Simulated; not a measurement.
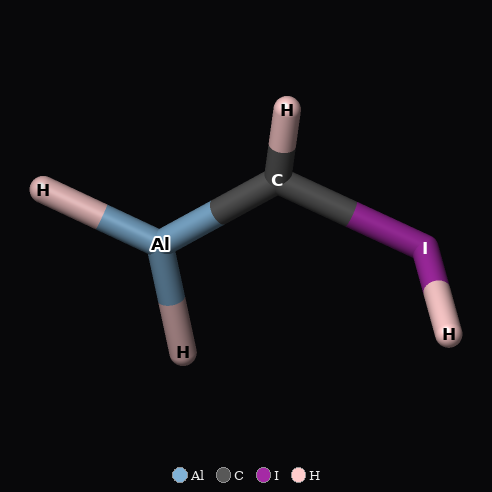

The geometry was computed by an optimisation with PBE0-D4/def2-TZVP. No frequency run is at hand to confirm it as a minimum. Method: RKS PBE0-D4/def2-TZVPP, core potentials on I.

Predict the main results.

The species is CH₄AlI.
- HOMO energy (Kohn–Sham orbital): −6.07 eV
- LUMO energy (Kohn–Sham orbital): −1.43 eV
- HOMO–LUMO gap: 4.64 eV
- dispersion correction: −12.1 kJ/mol

A run of the PBE0-D4/def2-TZVPP calculation behind this (7 atoms in its input) took 1.7 s on 2 threads of Intel Xeon 6975P-C. The host was shared, and the program was a development build.
